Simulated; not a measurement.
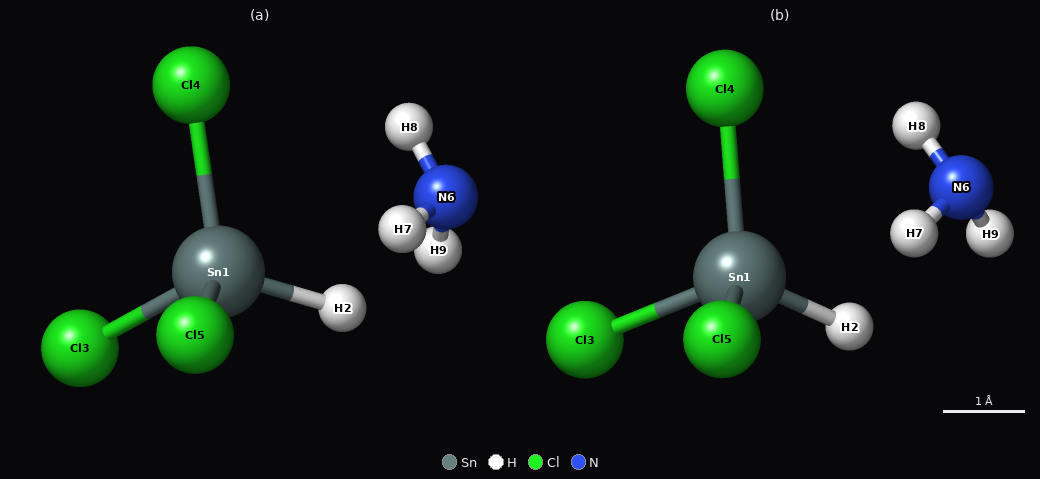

The structure of SnNH₄Cl₃ before (left) and after (right) a relaxation, at one scale.

Style: ball-and-stick. Shown at a tilt.

The run was meant to prepare an end point of a later path (reaction) calculation, from a guessed geometry; whether the relaxed structure still is that end point isn't judged here.

Level of theory: RKS PBE/def2-SVP.

The input:
```yaml
crystal:
  periodic: [false, false, false]
  atoms:
    - { symbol: Sn, position_ang: [0.168332, 0.036696, -0.075362] }
    - { symbol: H, position_ang: [0.094117, -0.073015, 1.653424] }
    - { symbol: Cl, position_ang: [2.40957, 0.015278, -0.79949] }
    - { symbol: Cl, position_ang: [-0.78586, 2.033966, -0.88773] }
    - { symbol: Cl, position_ang: [-0.896685, -1.793862, -1.117628] }
    - { symbol: "N", position_ang: [-2.690754, -0.071503, 1.566893] }
    - { symbol: H, position_ang: [-2.79017, -0.797033, 0.844976] }
    - { symbol: H, position_ang: [-2.694138, 0.840079, 1.090182] }
    - { symbol: H, position_ang: [-1.742513, -0.190605, 1.983935] }
basis:
  gaussian: { orbitals: def2-SVP }
hamiltonian:
  xc: pbe
relax:
  f_tol: 0.03
  max_steps: 50
output:
  orbitals: {}
```

Launched with:
```bash
dft run input.yaml --threads 2 --pin off --max-ram 3072MiB --backend cpu --events-out ev --progress --plain --runs-dir out
```

> Describe what moved and what it gained.

After 6 geometry steps the energy has fallen by 2.37 kcal/mol. Largest force component: 0.8 eV/Å at the start, 0.015 eV/Å at the end. H9 moves most after the best rigid fit: 0.48 Å. By element the largest moves are H 0.48 Å, Cl 0.25 Å, N 0.19 Å, Sn 0.09 Å. Some distances before and after: N6–H9 1.043 → 1.024 Å, Sn1–H2 1.734 → 1.717 Å. Bond angles that change, for instance: H7–N6–H9 106.7° → 109.7°, H2–Sn1–Cl3 110.3° → 107.9°.

The PBE/def2-SVP relaxation behind this (9 atoms in its input) took 23 s on 2 threads of Arm Neoverse V1, with a peak memory of 0.16 GiB. The host was shared, and the program was a development build.
